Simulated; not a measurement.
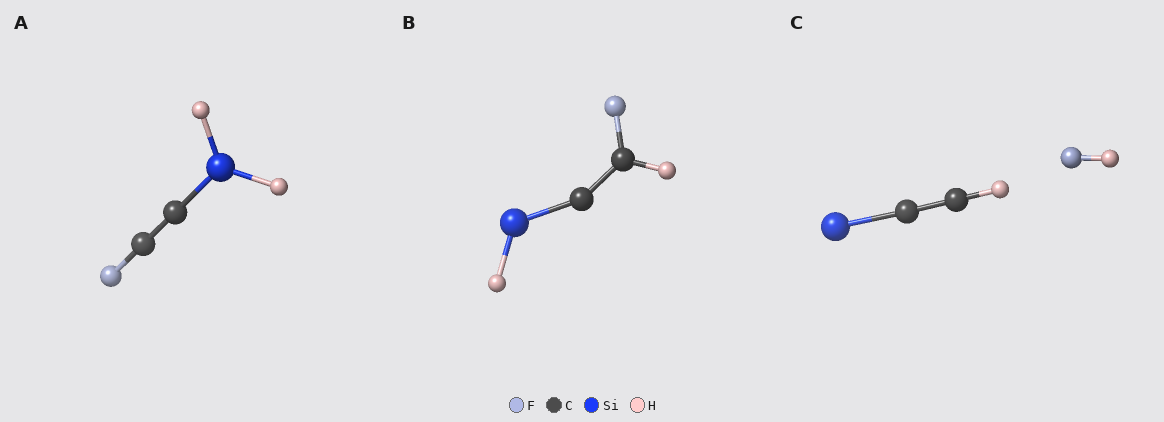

3 stationary structures of one formula. The species has charge +1 and is a spin singlet. Geometries: PBE0-D4/def2-TZVP. Electronic energies: RHF-CCSD(T) (frozen core)/def2-TZVPP, without zero-point energy. No frequency run is at hand to confirm each as a minimum.

**Which structure is the most stable?**

C is lowest; A lies 65.1 kJ/mol above it, B lies 126.9 kJ/mol above it (Cs).

Cost: 3 timed runs behind this (CCSD(T)/def2-TZVPP; inputs of 6 atoms) needed 22 to 25 s of wall time each, on 2 threads of Arm Neoverse V1. The hosts were shared, and the program was a development build.
